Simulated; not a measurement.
**TlSbS2: how the settings move a single-point run**

How sensitive is a single-point run of TlSbS2 to its settings? A reference run comes first, then three runs with altered input. The cell is built on a prototype (ordering on rocksalt) and needn't be the phase found in nature.

Method: reference: DFT, HSE06, plane waves, PAW.

2 further runs of the same task are left out: 1 for a known fault of the program, 1 that didn't finish.

## 1. The structure to begin with

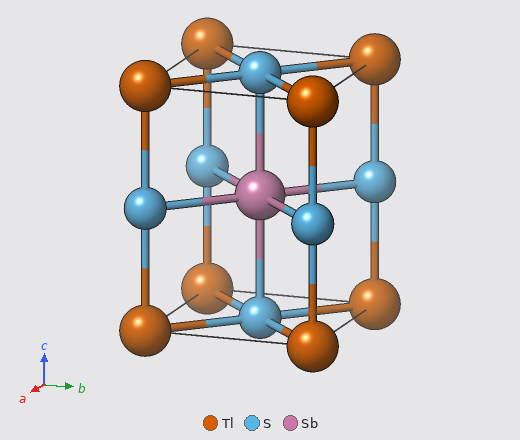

The starting structure, seen slightly off an axis (thallium orange, sulfur blue, antimony pink). Atoms on the faces are drawn again on the opposite ones.

As a file:

```xyz
4
Lattice="4.0883 0.0000 0.0000 0.0000 4.0883 0.0000 0.0000 0.0000 5.7916" Properties=species:S:1:pos:R:3 pbc="T T T"
Tl    0.0000    0.0000    0.0000
S     0.0000    0.0000    2.8958
Sb    2.0442    2.0442    2.8958
S     2.0442    2.0442    0.0000
```

## 2. Reference

Input file input.yaml:

```yaml
crystal:
  lattice:
    - [4.088334431, 0.0, 0.0]
    - [0.0, 4.088334431, 0.0]
    - [0.0, 0.0, 5.7916131716]
  atoms:
    - { symbol: Tl, position: [0.0, 0.0, 0.0] }
    - { symbol: S, position: [0.0, 0.0, 0.5] }
    - { symbol: Sb, position: [0.5, 0.5, 0.5] }
    - { symbol: S, position: [0.5, 0.5, 0.0] }
kpoints:
  mp_grid: { grid: [4, 4, 2] }
hamiltonian:
  xc: hse06
scf:
  occupations: { method: fermi_dirac, width: 0.02 }
  n_extra_bands: 5
output:
  forces: true
  stress: true
  eigenvalues: true
```

On the command line:

```bash
$ dft run input.yaml --threads 4 --pin off --max-ram 3686MiB --backend cpu --events-out ev --progress --plain --runs-dir out
```

What it wrote, shortened:

```text
Warning: output.stress: scf.convergence.dr2_threshold = 1e-7 eV (the SCF's general default) is looser than the 4e-10 eV advised for a printed stress (1e-10 eV for each atom of the cell: 4). What an SCF threshold leaves in a stress goes as its square root, and in the free energy as the [...]
Warning: output.stress: scf.exx.energy_threshold = 1e-6 eV is looser than the 4e-8 eV advised for a stress under a hybrid functional (1e-8 eV for each atom of the cell: 4). Every SCF of the exchange loop can meet its threshold on dr2 while the loop round them stops early: no threshold on [...]
Warning: RAYON_NUM_THREADS=4 ignored (pool sized by the plan → 4); use --threads N
scf.n_extra_bands = 5 over 20 filled bands (N_el = 40.0): the run solves 25 bands
[...]
Pseudopotentials: kind: paw
Pseudopotential: Tl, paw, valence charge 13, recommended cutoff 420 eV (normal), Tl.paw
Pseudopotential: S, paw, valence charge 6, recommended cutoff 420 eV (normal), S.paw
Pseudopotential: Sb, paw, valence charge 15, recommended cutoff 420 eV (normal), Sb.paw
Functional definition: HSE06
[...]
Crystal: 4 atoms, lattice volume = 96.804 Å³
Basis set: ecut = 420 eV, 1891 PW (Γ), exchange–correlation on 60×60×80 points (8 copies of the dense FFT grid, shifted against one another)
Bands: 25, of which v1, the nominal top of the filled ones, is band 20 counted from 1 (19 counted from 0)
Symmetry: 16 space group operations
Space group: P4/mmm (ITA 123), of the structure as read, at distance tolerance 4.6e-5 Å
k-points: 12 of 32
[...]
SCF iter   1: F=—  HF=-19733.057674 eV  |F-HF|=—  |Δ(HF+E_count)|=         —  Δρ=1.07e-2  dr2=2.70e-1  ethr=1.77e-3  ⟨swp⟩=7.6  Hψ=1275  notcnv=0
[...]
Frozen-core exchange: fock
[...]
Frozen-core exchange: fock
[...]
SCF 6 stopped early in 15 iterations: F = -19741.360120 eV  dr2 = 5.23e-7
hybrid outer 1: dexx = +5.948e-3 eV, tail = 8.98e-6 eV
[...]
Frozen-core exchange: fock
[...]
SCF iter   5: F=-19741.360115 eV  HF=-19741.360115 eV  |F-HF|=6.94e-9  |Δ(HF+E_count)|=   5.77e-9  Δρ=1.67e-6  dr2=9.77e-9  ethr=7.81e-11  ⟨swp⟩=3.1  Hψ=608  notcnv=0
[...]
hybrid outer 2: dexx = +2.038e-7 eV, tail = 2.27e-8 eV, Δε = 3.00e-3 eV (about 2.95e-4 eV left of the loop's levels)
exact exchange: an outer loop of this run ended on a state whose frontier levels can be filled otherwise, and a further loop was made from that state with electrons moved between them. It converged no lower than the two loops' stops tell apart, in 20 SCF iterations, so its state is not used
hybrid SCF converged: 2 outer / 16 inner (+9 warm-up), last move |dexx| = 6.87e-7 eV, tail = 1.77e-8 eV
Stability not checked: this state was not tested for a lower state beside it, because the functional holds exact exchange (a hybrid, or Hartree-Fock), whose exchange loop this test does not read (fock_operator; see scf.lower_state_search)
Free energy (F): -19741.360115 eV
Frozen-core exchange: fock
[...]
E sigma→0 (E₀):  -19741.358148 eV
Entropy (-TS):   -0.003934 eV (-0.983 meV/atom)
Fermi energy:    8.591407 eV
[...]
--- Forces (eV/Å), atoms counted from 1 ---
  atom   1  Tl     0.00000000    -0.00000000     0.00000000
  atom   2  S     -0.00000000    -0.00000000     0.00000000
  atom   3  Sb     0.00000000    -0.00000000     0.00000000
  atom   4  S      0.00000000     0.00000000     0.00000000
[...]
--- Stress (GPa, compression-positive) ---
       -1.520684       0.000000       0.000000
        0.000000      -1.520684       0.000000
        0.000000       0.000000       0.807607
  P = ⅓ Tr σ = -0.7446 GPa (-7.446 kbar)
--- Band table (eV; the first three rows and the last of 12) ---
[... band rows left out ...]
[...]
```

Wall time 44 s (4 threads of an Arm CPU, shared host); peak memory 1.3 GiB.

## 3. Variant: exchange pbe, correlation pbe, coeff 0.15, omega 0.5

input.yaml: that of step 2 with these lines changed.

```diff
@@ -13,3 +13,3 @@
 hamiltonian:
-  xc: hse06
+  xc: { exchange: pbe, correlation: pbe, exx: { coeff: 0.15, omega: 0.5 } }
 scf:
```

On the command line:

```bash
$ dft run input.yaml --threads 4 --pin off --max-ram 3686MiB --backend cpu --events-out ev --progress --plain --runs-dir out
```

What it wrote, shortened:

```text
Warning: output.stress: scf.convergence.dr2_threshold = 1e-7 eV (the SCF's general default) is looser than the 4e-10 eV advised for a printed stress (1e-10 eV for each atom of the cell: 4). What an SCF threshold leaves in a stress goes as its square root, and in the free energy as the [...]
Warning: output.stress: scf.exx.energy_threshold = 1e-6 eV is looser than the 4e-8 eV advised for a stress under a hybrid functional (1e-8 eV for each atom of the cell: 4). Every SCF of the exchange loop can meet its threshold on dr2 while the loop round them stops early: no threshold on [...]
Warning: RAYON_NUM_THREADS=4 ignored (pool sized by the plan → 4); use --threads N
scf.n_extra_bands = 5 over 20 filled bands (N_el = 40.0): the run solves 25 bands
[...]
[... 4 set-up lines as earlier in the session ...]
Functional definition: unnamed
[...]
Crystal: 4 atoms, lattice volume = 96.804 Å³
[...]
Frozen-core exchange: fock
[...]
SCF iter   4: F=-19737.938424 eV  HF=-19737.938424 eV  |F-HF|=2.26e-9  |Δ(HF+E_count)|=   2.59e-9  Δρ=9.64e-7  dr2=5.26e-9  ethr=4.06e-11  ⟨swp⟩=2.1  Hψ=551  notcnv=0
[...]
hybrid outer 2: dexx = +2.003e-8 eV, tail = 1.10e-8 eV, Δε = 5.27e-4 eV (about 4.73e-5 eV left of the loop's levels)
hybrid SCF converged: 2 outer / 12 inner (+10 warm-up), last move |dexx| = 2.00e-8 eV, tail = 1.10e-8 eV
Stability not checked: this state was not tested for a lower state beside it, because the functional holds exact exchange (a hybrid, or Hartree-Fock), whose exchange loop this test does not read (fock_operator; see scf.lower_state_search)
Free energy (F): -19737.938424 eV
Frozen-core exchange: fock
[...]
E sigma→0 (E₀):  -19737.936096 eV
Entropy (-TS):   -0.004658 eV (-1.164 meV/atom)
Fermi energy:    8.605807 eV
[...]
--- Forces (eV/Å), atoms counted from 1 ---
  atom   1  Tl    -0.00000000     0.00000000     0.00000000
  atom   2  S      0.00000000     0.00000000     0.00000000
  atom   3  Sb     0.00000000     0.00000000     0.00000000
  atom   4  S      0.00000000     0.00000000     0.00000000
[...]
--- Stress (GPa, compression-positive) ---
       -0.297679       0.000000       0.000000
        0.000000      -0.297679       0.000000
        0.000000       0.000000       2.093927
  P = ⅓ Tr σ = 0.4995 GPa (4.995 kbar)
--- Band table (eV; the first three rows and the last of 12) ---
[... band rows left out ...]
[...]
```

Run time: 16 s. Hardware: 4 threads of an Arm CPU, shared host; peak memory 1.3 GiB.

Total energies don't compare across a change of functional; the pressure goes from -0.7 to 0.5 GPa. At this fixed cell a higher pressure means that this functional prefers a larger volume than the reference. Cost: 22 SCF cycles against 60, 16 s against 44 s.

## 4. Changing settings: exchange pbe, correlation pbe, coeff 0.3, omega 0.3

input.yaml: that of step 2 with these lines changed.

```diff
@@ -13,3 +13,3 @@
 hamiltonian:
-  xc: hse06
+  xc: { exchange: pbe, correlation: pbe, exx: { coeff: 0.3, omega: 0.3 } }
 scf:
```

On the command line:

```bash
$ dft run input.yaml --threads 4 --pin off --max-ram 3686MiB --backend cpu --events-out ev --progress --plain --runs-dir out
```

What it wrote, shortened:

```text
Warning: output.stress: scf.convergence.dr2_threshold = 1e-7 eV (the SCF's general default) is looser than the 4e-10 eV advised for a printed stress (1e-10 eV for each atom of the cell: 4). What an SCF threshold leaves in a stress goes as its square root, and in the free energy as the [...]
Warning: output.stress: scf.exx.energy_threshold = 1e-6 eV is looser than the 4e-8 eV advised for a stress under a hybrid functional (1e-8 eV for each atom of the cell: 4). Every SCF of the exchange loop can meet its threshold on dr2 while the loop round them stops early: no threshold on [...]
Warning: RAYON_NUM_THREADS=4 ignored (pool sized by the plan → 4); use --threads N
scf.n_extra_bands = 5 over 20 filled bands (N_el = 40.0): the run solves 25 bands
[...]
[... 5 set-up lines as earlier in the session ...]
[...]
Crystal: 4 atoms, lattice volume = 96.804 Å³
[...]
SCF iter   6: F=-19743.055814 eV  HF=-19743.055814 eV  |F-HF|=1.75e-9  |Δ(HF+E_count)|=   7.17e-9  Δρ=1.28e-6  dr2=2.69e-9  ethr=7.13e-11  ⟨swp⟩=3.6  Hψ=673  notcnv=0  defer=1
[...]
hybrid outer 2: dexx = +2.838e-6 eV, tail = 2.36e-8 eV, Δε = 4.47e-3 eV (about 9.90e-5 eV left of the loop's levels)
hybrid SCF converged: 2 outer / 16 inner (+9 warm-up), last move |dexx| = 2.84e-6 eV, tail = 2.36e-8 eV
Stability not checked: this state was not tested for a lower state beside it, because the functional holds exact exchange (a hybrid, or Hartree-Fock), whose exchange loop this test does not read (fock_operator; see scf.lower_state_search)
Free energy (F): -19743.055813 eV
Frozen-core exchange: fock
[...]
E sigma→0 (E₀):  -19743.053836 eV
Entropy (-TS):   -0.003954 eV (-0.988 meV/atom)
Fermi energy:    8.577141 eV
[...]
--- Forces (eV/Å), atoms counted from 1 ---
  atom   1  Tl    -0.00000000     0.00000000     0.00000000
  atom   2  S     -0.00000000     0.00000000     0.00000000
  atom   3  Sb     0.00000000     0.00000000     0.00000000
  atom   4  S      0.00000000     0.00000000     0.00000000
[...]
--- Stress (GPa, compression-positive) ---
       -1.669075       0.000000       0.000000
        0.000000      -1.669075       0.000000
        0.000000       0.000000       0.707493
  P = ⅓ Tr σ = -0.8769 GPa (-8.769 kbar)
--- Band table (eV; the first three rows and the last of 12) ---
[... band rows left out ...]
[...]
```

Wall time 17 s (4 threads of an Arm CPU, shared host); peak memory 1.3 GiB.

After a change of functional the difference of the totals has no physical meaning; pressure, gap, moments and forces, where computed, barely move. Cost: 25 SCF cycles against 60, 17 s against 44 s.

## 5. Variant: mp_grid.grid [3, 3, 3]

input.yaml: that of step 2 with these lines changed.

```diff
@@ -11,3 +11,3 @@
 kpoints:
-  mp_grid: { grid: [4, 4, 2] }
+  mp_grid: { grid: [3, 3, 3] }
 hamiltonian:
```

On the command line:

```bash
$ dft run input.yaml --threads 4 --pin off --max-ram 3686MiB --backend cpu --events-out ev --progress --plain --runs-dir out
```

What it wrote, shortened:

```text
Warning: output.stress: scf.convergence.dr2_threshold = 1e-7 eV (the SCF's general default) is looser than the 4e-10 eV advised for a printed stress (1e-10 eV for each atom of the cell: 4). What an SCF threshold leaves in a stress goes as its square root, and in the free energy as the [...]
Warning: output.stress: scf.exx.energy_threshold = 1e-6 eV is looser than the 4e-8 eV advised for a stress under a hybrid functional (1e-8 eV for each atom of the cell: 4). Every SCF of the exchange loop can meet its threshold on dr2 while the loop round them stops early: no threshold on [...]
Warning: RAYON_NUM_THREADS=4 ignored (pool sized by the plan → 4); use --threads N
scf.n_extra_bands = 5 over 20 filled bands (N_el = 40.0): the run solves 25 bands
[...]
[... 5 set-up lines as earlier in the session ...]
[...]
Crystal: 4 atoms, lattice volume = 96.804 Å³
[...]
exact exchange: an outer loop of this run ended on a state whose frontier levels can be filled otherwise, and a further loop was made from that state with electrons moved between them. It converged no lower than the two loops' stops tell apart, in 37 SCF iterations, so its state is not used
hybrid SCF converged: 4 outer / 34 inner (+13 warm-up), last move |dexx| = 2.63e-8 eV, tail = 1.63e-8 eV
Stability not checked: this state was not tested for a lower state beside it, because the functional holds exact exchange (a hybrid, or Hartree-Fock), whose exchange loop this test does not read (fock_operator; see scf.lower_state_search)
Free energy (F): -19741.311986 eV
Frozen-core exchange: fock
[...]
E sigma→0 (E₀):  -19741.307842 eV
Entropy (-TS):   -0.008288 eV (-2.072 meV/atom)
Fermi energy:    9.158399 eV
[...]
--- Forces (eV/Å), atoms counted from 1 ---
  atom   1  Tl    -0.00000000     0.00000000     0.00000000
  atom   2  S     -0.00000000     0.00000000     0.00000000
  atom   3  Sb     0.00000000     0.00000000     0.00000000
  atom   4  S      0.00000000    -0.00000000     0.00000000
[...]
--- Stress (GPa, compression-positive) ---
        1.497053       0.000000       0.000000
        0.000000       1.497053       0.000000
        0.000000       0.000000      -3.054411
  P = ⅓ Tr σ = -0.0201 GPa (-0.201 kbar)
--- Band table (eV; the first three rows and the last of 6) ---
[... band rows left out ...]
[...]
```

It took 35 s on 4 threads of an Arm CPU, shared host; peak memory 0.98 GiB.

Changing the k-point mesh moves the energy by +12.0 meV/atom, and the pressure goes from -0.7 to 0.0 GPa and the mesh shows a spacing of 0.08 eV at the Fermi level, which on a coarse mesh need not be a gap. Sampling errors of the energy have no fixed sign. A gap read on a mesh depends on which points the mesh holds, and a coarse mesh shifts the density too.

## 6. All runs together

| run | ending | energy change | pressure (GPa) | gap (eV) | force (eV/Å) | cycles | time |
| --- | --- | --- | --- | --- | --- | --- | --- |
| reference | converged | 0 | -0.7 | 0.00 | 0.00 | 60 | 44 s |
| 1: exchange pbe, correlation pbe, coeff 0.15, omega 0.5 | converged | not comparable | 0.5 | 0.00 | 0.00 | 22 | 16 s |
| 2: exchange pbe, correlation pbe, coeff 0.3, omega 0.3 | converged | not comparable | -0.9 | 0.00 | 0.00 | 25 | 17 s |
| 3: mp_grid.grid [3, 3, 3] | converged | +12.0 meV/atom | 0.0 | 0.08 | 0.00 | 102 | 35 s |

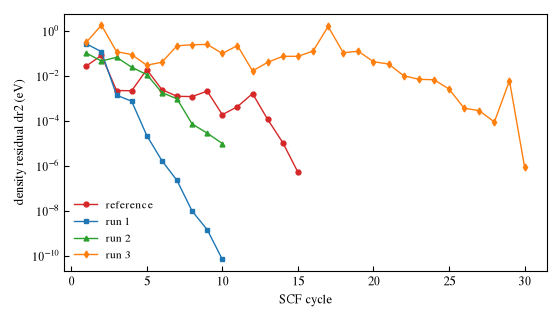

Residual by cycle in the longest SCF loop of each run; runs are numbered as in the table.

«mp_grid.grid [3, 3, 3]» moves the energy by +12.0 meV/atom. Of the variants the dearest is «mp_grid.grid [3, 3, 3]» (35 s), the cheapest «exchange pbe, correlation pbe, coeff 0.15, omega 0.5» (16 s), on a shared host.
